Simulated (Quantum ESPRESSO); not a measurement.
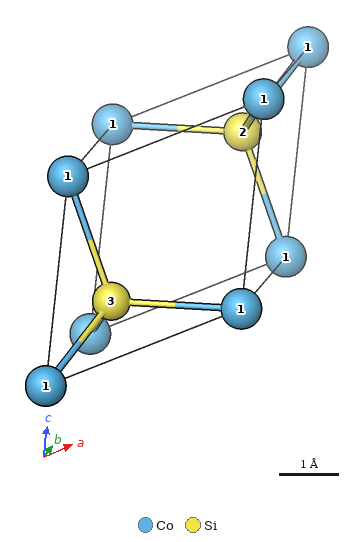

The input geometry (ball-and-stick view of the reduced cell, seen slightly off an axis; atoms are numbered from 1 in the order of the input). Near neighbours in the crystal (not all of them lie inside the picture): Co has 8 Si at 2.29 to 2.31 Å; Si has 4 Co at 2.29 to 2.31 Å.

# Geometry relaxation, with input and output: CoSi2 (part 1 of 2)

The run: geometry relaxation of CoSi2 (R-3m, 3 atoms in the cell). Method and program: Kohn-Sham DFT of a periodic cell, LDA, GBRV 1.5 LDA, no spin polarisation (Quantum ESPRESSO 7.5).

The structure was built on a prototype by a generator; it need not be a known phase.

## Input file
```
&CONTROL
  calculation = 'relax'
  prefix = 'pwscf'
  outdir = './tmp'
  pseudo_dir = './pseudo'
  tprnfor = .true.
  disk_io = 'low'
  nstep = 40
  forc_conv_thr = 0.0004
  etot_conv_thr = 1d-05
/
&SYSTEM
  ibrav = 0
  nat = 3
  ntyp = 2
  ecutwfc = 56
  ecutrho = 448
  nbnd = 19
  occupations = 'smearing'
  smearing = 'mp'
  degauss = 0.00734986
/
&ELECTRONS
  conv_thr = 6d-10
  electron_maxstep = 120
  mixing_beta = 0.5
/
&IONS
  ion_dynamics = 'bfgs'
/
ATOMIC_SPECIES
Co    58.9332 co_lda_v1.2.uspp.F.UPF
Si    28.0850 si_lda_v1.uspp.F.UPF
CELL_PARAMETERS angstrom
   2.1530835006    0.0000000000    3.0754301067
  -1.0765417503    1.8646250080    3.0754301067
  -1.0765417503   -1.8646250080    3.0754301067
ATOMIC_POSITIONS crystal
Co     0.0000000000    0.0000000000    0.0000000000
Si     0.2500000000    0.2500000000    0.2500000000
Si     0.7500000000    0.7500000000    0.7500000000
K_POINTS automatic
16 16 16 0 0 0
```

Hardware: 1 thread of Arm Neoverse V1, 24 GiB of memory available, shared host.

Launched with:
```bash
OMP_NUM_THREADS=1 pw.x -in pw.in > pw.out
```

## What the program printed
```
This program is part of the open-source Quantum ESPRESSO suite
     for quantum simulation of materials; please cite
         "P. Giannozzi et al., J. Phys.:Condens. Matter 21 395502 (2009);
         "P. Giannozzi et al., J. Phys.:Condens. Matter 29 465901 (2017);
         "P. Giannozzi et al., J. Chem. Phys. 152 154105 (2020);
          URL
     in publications or presentations arising from this work. More details at

     Message from routine setup:
     using ibrav=0 with symmetry is DISCOURAGED, use correct ibrav instead

     G-vector sticks info
     --------------------
     sticks:   dense  smooth     PW     G-vecs:    dense   smooth      PW
     Sum        1539     769    253                40023    14193    2637

     Using Slab Decomposition

     bravais-lattice index     =            0
     lattice parameter (alat)  =       7.0944  a.u.
     unit-cell volume          =     249.9632 (a.u.)^3
     number of atoms/cell      =            3
     number of atomic types    =            2
     number of electrons       =        25.00
     number of Kohn-Sham states=           19
     kinetic-energy cutoff     =      56.0000  Ry
     charge density cutoff     =     448.0000  Ry
     scf convergence threshold =      6.0E-10
     mixing beta               =       0.5000
     number of iterations used =            8  plain     mixing
     energy convergence thresh.=      1.0E-05
     force convergence thresh. =      4.0E-04
     Exchange-correlation= SLA  PZ   NOGX NOGC
                           (   1   1   0   0   0   0   0)
     nstep                     =           40

     celldm(1)=   7.094415  celldm(2)=   0.000000  celldm(3)=   0.000000
     celldm(4)=   0.000000  celldm(5)=   0.000000  celldm(6)=   0.000000

     crystal axes: (cart. coord. in units of alat)
               a(1) = (   0.573513   0.000000   0.819197 )
               a(2) = (  -0.286756   0.496677   0.819197 )
               a(3) = (  -0.286756  -0.496677   0.819197 )

     reciprocal axes: (cart. coord. in units 2 pi/alat)
               b(1) = (  1.162427  0.000000  0.406903 )
               b(2) = ( -0.581213  1.006691  0.406903 )
               b(3) = ( -0.581213 -1.006691  0.406903 )

     PseudoPot. # 1 for Co read from file:
     co_lda_v1.2.uspp.F.UPF
     Pseudo is Ultrasoft + core correction, Zval = 17.0
     Generated by new atomic code, or converted to UPF format
     Using radial grid of  863 points,  6 beta functions with:
                l(1) =   0
                l(2) =   0
                l(3) =   1
                l(4) =   1
                l(5) =   2
                l(6) =   2
     Q(r) pseudized with  8 coefficients,  rinner =    1.200   1.200   1.200
                                                       1.200   1.200

     PseudoPot. # 2 for Si read from file:
     si_lda_v1.uspp.F.UPF
     Pseudo is Ultrasoft + core correction, Zval =  4.0
     Generated by new atomic code, or converted to UPF format
     Using radial grid of  899 points,  6 beta functions with:
                l(1) =   0
                l(2) =   0
                l(3) =   1
                l(4) =   1
                l(5) =   2
                l(6) =   2
     Q(r) pseudized with  8 coefficients,  rinner =    0.900   0.900   0.900
                                                       0.900   0.900

     atomic species   valence    mass     pseudopotential
     Co               17.00    58.93320     Co( 1.00)
     Si                4.00    28.08500     Si( 1.00)

     12 Sym. Ops., with inversion, found

   Cartesian axes

     site n.     atom                  positions (alat units)
         1        Co     tau(   1) = (   0.0000000   0.0000000   0.0000000  )
         2        Si     tau(   2) = (   0.0000000   0.0000000   0.6143974  )
         3        Si     tau(   3) = (  -0.0000000  -0.0000000   1.8431923  )

     number of k points=   417  Methfessel-Paxton smearing, width (Ry)=  0.0073

     Number of k-points >= 100: set verbosity='high' to print them.

     Dense  grid:    40023 G-vectors     FFT dimensions: (  48,  48,  48)

     Smooth grid:    14193 G-vectors     FFT dimensions: (  36,  36,  36)

     Check: negative core charge=   -0.000010

     Initial potential from superposition of free atoms

     starting charge      23.9988, renormalised to      25.0000
     Starting wfcs are   21 randomized atomic wfcs

     Self-consistent Calculation

     iteration #  1     ecut=    56.00 Ry     beta= 0.50
     Davidson diagonalization with overlap
     ethr =  1.00E-02,  avg # of iterations =  4.1

     total energy              =    -308.94718910 Ry
     estimated scf accuracy    <      14.64897673 Ry

     iteration #  2     ecut=    56.00 Ry     beta= 0.50
     Davidson diagonalization with overlap
     ethr =  1.00E-02,  avg # of iterations =  3.0

     total energy              =    -316.85558993 Ry
     estimated scf accuracy    <      31.29985783 Ry

     iteration #  3     ecut=    56.00 Ry     beta= 0.50
     Davidson diagonalization with overlap
     ethr =  1.00E-02,  avg # of iterations =  2.0

     total energy              =    -317.74040974 Ry
     estimated scf accuracy    <       5.89651752 Ry

     iteration #  4     ecut=    56.00 Ry     beta= 0.50
     Davidson diagonalization with overlap
     ethr =  1.00E-02,  avg # of iterations =  1.1

     total energy              =    -317.93060431 Ry
     estimated scf accuracy    <       1.50015458 Ry

     iteration #  5     ecut=    56.00 Ry     beta= 0.50
     Davidson diagonalization with overlap
     ethr =  6.00E-03,  avg # of iterations =  1.0

     total energy              =    -317.53322588 Ry
     estimated scf accuracy    <       1.25329194 Ry

     iteration #  6     ecut=    56.00 Ry     beta= 0.50
     Davidson diagonalization with overlap
     ethr =  5.01E-03,  avg # of iterations =  1.1

     total energy              =    -317.76711635 Ry
     estimated scf accuracy    <       0.17773091 Ry

     iteration #  7     ecut=    56.00 Ry     beta= 0.50
     Davidson diagonalization with overlap
     ethr =  7.11E-04,  avg # of iterations =  1.3

     total energy              =    -317.70600229 Ry
     estimated scf accuracy    <       0.31984075 Ry

     iteration #  8     ecut=    56.00 Ry     beta= 0.50
     Davidson diagonalization with overlap
     ethr =  7.11E-04,  avg # of iterations =  1.1

     total energy              =    -317.73689093 Ry
     estimated scf accuracy    <       0.00083970 Ry

     iteration #  9     ecut=    56.00 Ry     beta= 0.50
     Davidson diagonalization with overlap
     ethr =  3.36E-06,  avg # of iterations =  5.6

     total energy              =    -317.73643387 Ry
     estimated scf accuracy    <       0.00565779 Ry

     iteration # 10     ecut=    56.00 Ry     beta= 0.50
     Davidson diagonalization with overlap
     ethr =  3.36E-06,  avg # of iterations =  3.0

     total energy              =    -317.73705680 Ry
     estimated scf accuracy    <       0.00320124 Ry

     iteration # 11     ecut=    56.00 Ry     beta= 0.50
     Davidson diagonalization with overlap
     ethr =  3.36E-06,  avg # of iterations =  2.0

     total energy              =    -317.73763068 Ry
     estimated scf accuracy    <       0.00068491 Ry

     iteration # 12     ecut=    56.00 Ry     beta= 0.50
     Davidson diagonalization with overlap
     ethr =  2.74E-06,  avg # of iterations =  1.0

     total energy              =    -317.73760732 Ry
     estimated scf accuracy    <       0.00017976 Ry

     iteration # 13     ecut=    56.00 Ry     beta= 0.50
     Davidson diagonalization with overlap
     ethr =  7.19E-07,  avg # of iterations =  1.1

     total energy              =    -317.73762645 Ry
     estimated scf accuracy    <       0.00000101 Ry

     iteration # 14     ecut=    56.00 Ry     beta= 0.50
     Davidson diagonalization with overlap
     ethr =  4.04E-09,  avg # of iterations =  3.3

     total energy              =    -317.73762686 Ry
     estimated scf accuracy    <       0.00000002 Ry

     iteration # 15     ecut=    56.00 Ry     beta= 0.50
     Davidson diagonalization with overlap
     ethr =  9.38E-11,  avg # of iterations =  4.1

     total energy              =    -317.73762688 Ry
     estimated scf accuracy    <       0.00000001 Ry

     iteration # 16     ecut=    56.00 Ry     beta= 0.50
     Davidson diagonalization with overlap
     ethr =  4.77E-11,  avg # of iterations =  1.1

     total energy              =    -317.73762688 Ry
     estimated scf accuracy    <          6.8E-10 Ry

     iteration # 17     ecut=    56.00 Ry     beta= 0.50
     Davidson diagonalization with overlap
     ethr =  2.72E-12,  avg # of iterations =  2.2

     End of self-consistent calculation

     Number of k-points >= 100: set verbosity='high' to print the bands.

     the Fermi energy is    13.0909 ev

!    total energy              =    -317.73762688 Ry
     estimated scf accuracy    <          2.0E-10 Ry
     smearing contrib. (-TS)   =      -0.00002487 Ry
     internal energy E=F+TS    =    -317.73760201 Ry

     The total energy is F=E-TS. E is the sum of the following terms:
     one-electron contribution =    -234.81289820 Ry
     hartree contribution      =     130.83021016 Ry
     xc contribution           =     -41.27619269 Ry
     ewald contribution        =    -172.47872128 Ry

     convergence has been achieved in  17 iterations

     Forces acting on atoms (cartesian axes, Ry/au):

     atom    1 type  1   force =    -0.00000000   -0.00000000    0.00000000
     atom    2 type  2   force =     0.00000000    0.00000000   -0.00403945
     atom    3 type  2   force =     0.00000000    0.00000000    0.00403945

     Total force =     0.005713     Total SCF correction =     0.000000

     BFGS Geometry Optimization
     Energy error            =      3.3E-05 Ry
     Gradient error          =      4.0E-03 Ry/Bohr

     number of scf cycles    =   1
     number of bfgs steps    =   0

     energy             new  =    -317.7376268782 Ry

     new trust radius        =       0.0040394480 bohr
     new conv_thr            =       0.0000000006 Ry

ATOMIC_POSITIONS (crystal)
Co              -0.0000000000       -0.0000000000        0.0000000000
Si               0.2497683160        0.2497683160        0.2497683160
Si               0.7502316840        0.7502316840        0.7502316840

     NEW-OLD atomic charge density approx. for the potential

     Check: negative core charge=   -0.000010

     Self-consistent Calculation

     iteration #  1     ecut=    56.00 Ry     beta= 0.50
     Davidson diagonalization with overlap
     ethr =  1.00E-06,  avg # of iterations =  2.0

     Threshold (ethr) on eigenvalues was too large:
     Diagonalizing with lowered threshold

     Davidson diagonalization with overlap
     ethr =  5.37E-09,  avg # of iterations =  3.8

     total energy              =    -317.73765550 Ry
     estimated scf accuracy    <       0.00000154 Ry

     iteration #  2     ecut=    56.00 Ry     beta= 0.50
     Davidson diagonalization with overlap
     ethr =  6.15E-09,  avg # of iterations =  2.0

     total energy              =    -317.73765571 Ry
     estimated scf accuracy    <       0.00000008 Ry

     iteration #  3     ecut=    56.00 Ry     beta= 0.50
     Davidson diagonalization with overlap
     ethr =  3.28E-10,  avg # of iterations =  2.1

     total energy              =    -317.73765569 Ry
     estimated scf accuracy    <       0.00000029 Ry

     iteration #  4     ecut=    56.00 Ry     beta= 0.50
     Davidson diagonalization with overlap
     ethr =  3.28E-10,  avg # of iterations =  2.0

     total energy              =    -317.73765573 Ry
     estimated scf accuracy    <       0.00000002 Ry

     iteration #  5     ecut=    56.00 Ry     beta= 0.50
     Davidson diagonalization with overlap
     ethr =  6.58E-11,  avg # of iterations =  1.0

     End of self-consistent calculation

     Number of k-points >= 100: set verbosity='high' to print the bands.

     the Fermi energy is    13.0910 ev

!    total energy              =    -317.73765573 Ry
     estimated scf accuracy    <          4.0E-10 Ry
     smearing contrib. (-TS)   =      -0.00002333 Ry
     internal energy E=F+TS    =    -317.73763240 Ry

     The total energy is F=E-TS. E is the sum of the following terms:
     one-electron contribution =    -234.81111837 Ry
     hartree contribution      =     130.82961540 Ry
     xc contribution           =     -41.27619125 Ry
     ewald contribution        =    -172.47993818 Ry

     convergence has been achieved in   5 iterations

     Forces acting on atoms (cartesian axes, Ry/au):

     atom    1 type  1   force =     0.00000000   -0.00000000    0.00000000
     atom    2 type  2   force =    -0.00000000   -0.00000000   -0.00310090
     atom    3 type  2   force =     0.00000000    0.00000000    0.00310090

     Total force =     0.004385     Total SCF correction =     0.000007
     Energy error            =      2.9E-05 Ry
     Gradient error          =      3.1E-03 Ry/Bohr

     number of scf cycles    =   2
     number of bfgs steps    =   1

     energy             old  =    -317.7376268782 Ry
     energy             new  =    -317.7376557280 Ry

     CASE: energy            _new < energy            _old

     new trust radius        =       0.0044433928 bohr
     new conv_thr            =            1.7E-11 Ry

ATOMIC_POSITIONS (crystal)
Co               0.0000000000       -0.0000000000        0.0000000000
Si               0.2495134636        0.2495134636        0.2495134636
Si               0.7504865364        0.7504865364        0.7504865364

     NEW-OLD atomic charge density approx. for the potential

     Check: negative core charge=   -0.000010

     Self-consistent Calculation

     iteration #  1     ecut=    56.00 Ry     beta= 0.50
     Davidson diagonalization with overlap
     ethr =  1.00E-06,  avg # of iterations =  2.0

     Threshold (ethr) on eigenvalues was too large:
     Diagonalizing with lowered threshold

     Davidson diagonalization with overlap
     ethr =  6.60E-09,  avg # of iterations =  3.7

     total energy              =    -317.73767837 Ry
     estimated scf accuracy    <       0.00000188 Ry

     iteration #  2     ecut=    56.00 Ry     beta= 0.50
     Davidson diagonalization with overlap
     ethr =  7.53E-09,  avg # of iterations =  2.0

     total energy              =    -317.73767832 Ry
     estimated scf accuracy    <       0.00000085 Ry

     iteration #  3     ecut=    56.00 Ry     beta= 0.50
     Davidson diagonalization with overlap
     ethr =  3.39E-09,  avg # of iterations =  2.2

     total energy              =    -317.73767833 Ry
     estimated scf accuracy    <       0.00000378 Ry
```

The LDA relaxation behind this (3 atoms in its input) took 21 min on one thread of Arm Neoverse V1. The machine was shared, so the time is rough.
